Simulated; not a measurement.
# SiCl3O: single-point calculation

- system: SiCl3O, multiplicity 2
- method: BCCD(T)/def2-SVP, UHF

A bond length was changed on purpose from its optimised value. The run did not end well.

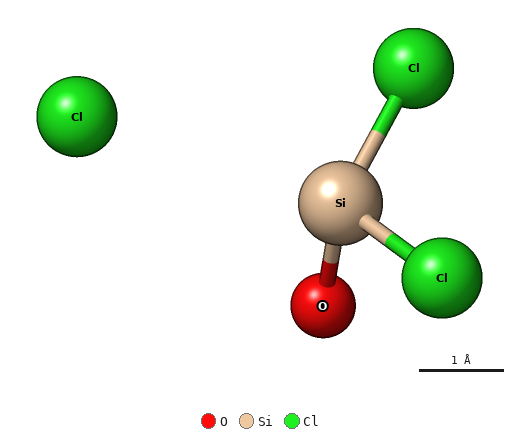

The input geometry (ball-and-stick view, seen at a tilt). Sticks are drawn by distance; a stretched bond gets none, so the picture shows separate pieces. Bond lengths as drawn: Cl–Si 2.02 Å and O–Si 1.65 Å.

## What the run reported

| quantity | value |
| --- | --- |
| outcome | stopped at the time limit |
| hardware | 1 thread of Arm Neoverse V2, 24 GiB of memory available, shared host |
| wall time | 6 min |
| peak memory | 0.87 GiB |

## Diagnosis

The run was cut off by its time limit, so the output is incomplete.

## The input
```yaml
crystal:
  periodic: [false, false, false]
  atoms:
    - symbol: O
      position_ang: [-0.174576, -2.226532, 1.578967]
    - symbol: Si
      position_ang: [-0.950976, -1.174532, 0.580667]
    - symbol: Cl
      position_ang: [-2.526076, -0.300132, 1.490167]
    - symbol: Cl
      position_ang: [-1.532376, -2.421232, -0.899033]
    - symbol: Cl
      position_ang: [1.275600, 1.425900, -0.633600]
basis:
  gaussian: {orbitals: def2-SVP}
magnetization: {spin_polarized: true, initial_magnetization: 1}
correlation: {method: bccd_t, frozen_orbitals: {Cl: 5, O: 1, Si: 5}}
accuracy: high
scf: {omitted_lower_state_checks: [cluster_reference, increment]}
```

Launched with:
```bash
dft run job.yaml --threads 1 --pin off --max-ram 3480MiB --events-out events.jsonl --progress --plain --runs-dir runs
```

## The program's output
```
Functional definition: HF
  name "HF"
  exchange = exact_x
  correlation = 0
these checks for a lower state are left out or cut short: cluster_reference, increment
1553 factors; integrals over basis functions are off by at most 4.5e-9 eV
mean field evaluation 1: about -47387.1392 eV, gradient 3.6e1 eV
mean field evaluation 2: about -47387.1990 eV, gradient 3.6e1 eV
mean field evaluation 4: about -47393.3753 eV, gradient 3.1e0 eV
mean field evaluation 8: about -47393.4975 eV, gradient 3.4e-1 eV
mean field evaluation 16: about -47394.4734 eV, gradient 3.1e0 eV
mean field evaluation 32: about -47394.6950 eV, gradient 3.7e-5 eV
mean field evaluation 64: about -47394.6327 eV, gradient 2.6e-5 eV
mean field evaluation 96: about -47390.4193 eV, gradient 1.3e1 eV
mean field evaluation 128: about -47394.6945 eV, gradient 2.7e-1 eV
mean field evaluation 160: about -47394.4363 eV, gradient 6.4e0 eV
mean field evaluation 192: about -47394.6321 eV, gradient 3.0e-1 eV
mean field evaluation 224: about -47394.6052 eV, gradient 3.1e-1 eV
mean field evaluation 256: about -47393.3781 eV, gradient 6.5e-1 eV
mean field evaluation 288: about -47393.4987 eV, gradient 1.2e-3 eV
mean field -47394.69496856 eV, -1741.7229148166 hartree, gradient 2.2e-8 eV, S^2 1.593223; 16 other end points of the search recorded, 0 dependent functions left out
21 core orbitals not correlated: weight in the atoms' cores, before any rotation towards them, 1.000 or more for the frozen orbitals, at most 0.000 for the correlated occupied ones
reference -47394.69496856 eV, -1741.7229148166 hartree; 16, 15 occupied and 49, 50 virtual orbitals, 1553 factors
second order -15.99450058 eV of doubles, -0.00000000 eV of singles
cycle   1  -17.10010950 eV  change    -1.1e0 eV  update   1.0e-1
cycle   2  -17.53731507 eV  change   -4.4e-1 eV  update   4.6e-2
cycle   3  -17.67567801 eV  change   -1.4e-1 eV  update   4.2e-2
cycle   4  -17.74600356 eV  change   -7.0e-2 eV  update   3.4e-2
cycle   5  -17.83981529 eV  change   -9.4e-2 eV  update   2.7e-2
cycle   6  -17.83480895 eV  change    5.0e-3 eV  update   2.3e-2
cycle   7  -17.93791579 eV  change   -1.0e-1 eV  update   1.9e-2
cycle   8  -17.89652958 eV  change    4.1e-2 eV  update   1.8e-2
cycle   9  -17.97705068 eV  change   -8.1e-2 eV  update   1.3e-2
cycle  10  -17.91127011 eV  change    6.6e-2 eV  update   1.4e-2
cycle  11  -17.91023966 eV  change    1.0e-3 eV  update   8.8e-3
cycle  12  -17.92396932 eV  change   -1.4e-2 eV  update   7.1e-3
cycle  13  -17.82353241 eV  change    1.0e-1 eV  update   7.1e-3
cycle  14  -17.88312309 eV  change   -6.0e-2 eV  update   4.8e-3
cycle  15  -17.85186293 eV  change    3.1e-2 eV  update   4.7e-3
cycle  16  -17.86381902 eV  change   -1.2e-2 eV  update   3.9e-3
cycle  17  -17.83849260 eV  change    2.5e-2 eV  update   3.8e-3
cycle  18  -17.85358775 eV  change   -1.5e-2 eV  update   3.7e-3
cycle  19  -17.85182882 eV  change    1.8e-3 eV  update   3.6e-3
cycle  20  -17.85360821 eV  change   -1.8e-3 eV  update   3.6e-3
cycle  21  -17.85136547 eV  change    2.2e-3 eV  update   3.6e-3
cycle  22  -17.85050729 eV  change    8.6e-4 eV  update   3.6e-3
cycle  23  -17.84978286 eV  change    7.2e-4 eV  update   3.6e-3
cycle  24  -17.85218753 eV  change   -2.4e-3 eV  update   3.6e-3
cycle  25  -17.85228672 eV  change   -9.9e-5 eV  update   3.6e-3
cycle  26  -17.85272744 eV  change   -4.4e-4 eV  update   3.6e-3
cycle  27  -17.85227564 eV  change    4.5e-4 eV  update   3.6e-3
cycle  28  -17.85164916 eV  change    6.3e-4 eV  update   3.6e-3
cycle  29  -17.85129546 eV  change    3.5e-4 eV  update   3.6e-3
cycle  30  -17.85019992 eV  change    1.1e-3 eV  update   3.6e-3
cycle  31  -17.84838918 eV  change    1.8e-3 eV  update   3.6e-3
cycle  32  -17.84685398 eV  change    1.5e-3 eV  update   3.5e-3
cycle  33  -17.85504017 eV  change   -8.2e-3 eV  update   3.4e-3
cycle  34  -17.85348595 eV  change    1.6e-3 eV  update   3.4e-3
cycle  35  -17.84497418 eV  change    8.5e-3 eV  update   3.4e-3
cycle  36  -17.85120669 eV  change   -6.2e-3 eV  update   2.5e-3
cycle  37  -17.83082457 eV  change    2.0e-2 eV  update   2.7e-3
cycle  38  -17.89419240 eV  change   -6.3e-2 eV  update   1.9e-3
cycle  39  -17.89275712 eV  change    1.4e-3 eV  update   5.9e-3
cycle  40  -17.87707313 eV  change    1.6e-2 eV  update   5.8e-3
cycle  41  -17.86762243 eV  change    9.5e-3 eV  update   4.7e-3
cycle  42  -17.87346904 eV  change   -5.8e-3 eV  update   3.7e-3
cycle  43  -17.87823420 eV  change   -4.8e-3 eV  update   4.2e-3
cycle  44  -17.85407373 eV  change    2.4e-2 eV  update   4.6e-3
cycle  45  -17.83018273 eV  change    2.4e-2 eV  update   2.6e-3
cycle  46  -17.83917228 eV  change   -9.0e-3 eV  update   1.1e-3
cycle  47  -17.82095948 eV  change    1.8e-2 eV  update   1.5e-3
cycle  48  -17.82647177 eV  change   -5.5e-3 eV  update   7.7e-4
cycle  49  -17.82568496 eV  change    7.9e-4 eV  update   4.4e-4
cycle  50  -17.82527841 eV  change    4.1e-4 eV  update   3.4e-4
cycle  51  -17.82336304 eV  change    1.9e-3 eV  update   2.5e-4
cycle  52  -17.82354648 eV  change   -1.8e-4 eV  update   2.1e-4
cycle  53  -17.82371366 eV  change   -1.7e-4 eV  update   1.6e-4
cycle  54  -17.82292306 eV  change    7.9e-4 eV  update   1.4e-4
cycle  55  -17.82308511 eV  change   -1.6e-4 eV  update   1.3e-4
cycle  56  -17.82292747 eV  change    1.6e-4 eV  update   9.8e-5
cycle  57  -17.82298821 eV  change   -6.1e-5 eV  update   9.0e-5
cycle  58  -17.82298926 eV  change   -1.0e-6 eV  update   8.7e-5
cycle  59  -17.82300610 eV  change   -1.7e-5 eV  update   8.6e-5
cycle  60  -17.82301197 eV  change   -5.9e-6 eV  update   8.6e-5
cycle  61  -17.82300870 eV  change    3.3e-6 eV  update   8.6e-5
cycle  62  -17.82301818 eV  change   -9.5e-6 eV  update   8.6e-5
cycle  63  -17.82301950 eV  change   -1.3e-6 eV  update   8.5e-5
cycle  64  -17.82301199 eV  change    7.5e-6 eV  update   8.5e-5
cycle  65  -17.82298567 eV  change    2.6e-5 eV  update   8.2e-5
cycle  66  -17.82292664 eV  change    5.9e-5 eV  update   8.1e-5
cycle  67  -17.82289622 eV  change    3.0e-5 eV  update   7.8e-5
cycle  68  -17.82288900 eV  change    7.2e-6 eV  update   7.7e-5
cycle  69  -17.82287381 eV  change    1.5e-5 eV  update   7.7e-5
cycle  70  -17.82285867 eV  change    1.5e-5 eV  update   7.6e-5
cycle  71  -17.82284009 eV  change    1.9e-5 eV  update   7.6e-5
cycle  72  -17.82282924 eV  change    1.1e-5 eV  update   7.5e-5
cycle  73  -17.82282180 eV  change    7.4e-6 eV  update   7.5e-5
cycle  74  -17.82282033 eV  change    1.5e-6 eV  update   7.5e-5
cycle  75  -17.82281576 eV  change    4.6e-6 eV  update   7.5e-5
cycle  76  -17.82280958 eV  change    6.2e-6 eV  update   7.5e-5
cycle  77  -17.82280363 eV  change    5.9e-6 eV  update   7.5e-5
cycle  78  -17.82281013 eV  change   -6.5e-6 eV  update   7.4e-5
cycle  79  -17.82283316 eV  change   -2.3e-5 eV  update   7.2e-5
cycle  80  -17.82285810 eV  change   -2.5e-5 eV  update   6.6e-5
cycle  81  -17.82292209 eV  change   -6.4e-5 eV  update   6.2e-5
cycle  82  -17.82295770 eV  change   -3.6e-5 eV  update   5.3e-5
cycle  83  -17.82299877 eV  change   -4.1e-5 eV  update   4.9e-5
cycle  84  -17.82302006 eV  change   -2.1e-5 eV  update   4.6e-5
cycle  85  -17.82302651 eV  change   -6.4e-6 eV  update   4.3e-5
cycle  86  -17.82303426 eV  change   -7.8e-6 eV  update   4.2e-5
cycle  87  -17.82303369 eV  change    5.7e-7 eV  update   4.1e-5
cycle  88  -17.82303837 eV  change   -4.7e-6 eV  update   4.0e-5
cycle  89  -17.82304535 eV  change   -7.0e-6 eV  update   3.8e-5
cycle  90  -17.82304089 eV  change    4.5e-6 eV  update   3.7e-5
cycle  91  -17.82303507 eV  change    5.8e-6 eV  update   3.5e-5
cycle  92  -17.82302024 eV  change    1.5e-5 eV  update   3.1e-5
cycle  93  -17.82301118 eV  change    9.1e-6 eV  update   2.8e-5
cycle  94  -17.82300307 eV  change    8.1e-6 eV  update   2.4e-5
cycle  95  -17.82299865 eV  change    4.4e-6 eV  update   2.0e-5
cycle  96  -17.82299615 eV  change    2.5e-6 eV  update   1.5e-5
cycle  97  -17.82299601 eV  change    1.4e-7 eV  update   1.1e-5
cycle  98  -17.82299925 eV  change   -3.2e-6 eV  update   8.8e-6
cycle  99  -17.82300727 eV  change   -8.0e-6 eV  update   6.8e-6
cycle 100  -17.82301344 eV  change   -6.2e-6 eV  update   5.1e-6
cycle 101  -17.82301662 eV  change   -3.2e-6 eV  update   4.0e-6
cycle 102  -17.82301967 eV  change   -3.1e-6 eV  update   3.4e-6
cycle 103  -17.82302214 eV  change   -2.5e-6 eV  update   2.7e-6
cycle 104  -17.82302328 eV  change   -1.1e-6 eV  update   2.3e-6
cycle 105  -17.82302437 eV  change   -1.1e-6 eV  update   2.0e-6
cycle 106  -17.82302545 eV  change   -1.1e-6 eV  update   1.8e-6
cycle 107  -17.82302606 eV  change   -6.1e-7 eV  update   1.6e-6
cycle 108  -17.82302677 eV  change   -7.1e-7 eV  update   1.5e-6
cycle 109  -17.82302754 eV  change   -7.7e-7 eV  update   1.4e-6
cycle 110  -17.82302857 eV  change   -1.0e-6 eV  update   1.3e-6
cycle 111  -17.82302915 eV  change   -5.8e-7 eV  update   1.2e-6
cycle 112  -17.82302964 eV  change   -4.9e-7 eV  update   1.2e-6
cycle 113  -17.82302983 eV  change   -1.9e-7 eV  update   1.1e-6
cycle 114  -17.82302991 eV  change   -7.6e-8 eV  update   1.1e-6
cycle 115  -17.82302993 eV  change   -2.1e-8 eV  update   1.1e-6
cycle 116  -17.82302989 eV  change    3.9e-8 eV  update   1.1e-6
```
